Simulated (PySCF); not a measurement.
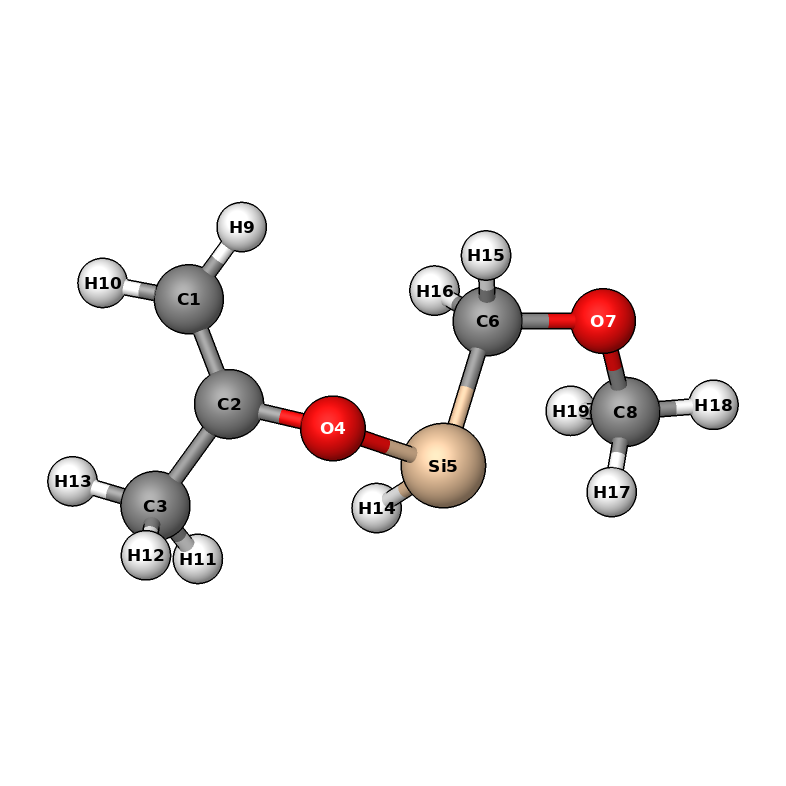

Every bond is drawn as one stick. The species has charge −1 and is a spin singlet. The computed structure is the end point of a GFN2-xTB optimisation. No frequency run is at hand to confirm it as a minimum. Method: PBE0/pcSseg-1 (PySCF 2.14.0).

> Which bond between heavy atoms has the highest Mayer bond order?

C1–C2, 1.87, at a length of 1.334 Å.

> Which bond between heavy atoms has the lowest Mayer bond order?

O4–Si5, 0.66, at 1.739 Å.

List the Mayer bond orders of C1–C2, C2–C3, C2–O4, O4–Si5, Si5–C6, C6–O7, O7–C8 (bonds between heavy atoms, one of each equivalent set).

```
  bond  Mayer order  length (Å)
 C1–C2         1.87       1.334
 C2–C3         1.04       1.513
 C2–O4         1.06       1.320
O4–Si5         0.66       1.739
Si5–C6         0.83       1.933
 C6–O7         0.86       1.442
 O7–C8         0.98       1.389
```

The geometry is semi-empirical. Around Si such bond lengths and angles can be off by a tenth of an ångström or more and by several degrees, and values that hang on the shape move with them.

Cost: the PBE0/pcSseg-1 NMR shielding run behind this (19 atoms in its input) took 36 s of wall time on one thread of AMD EPYC 7R43, with a peak memory of 0.94 GiB. The host was shared, so the time is rough.
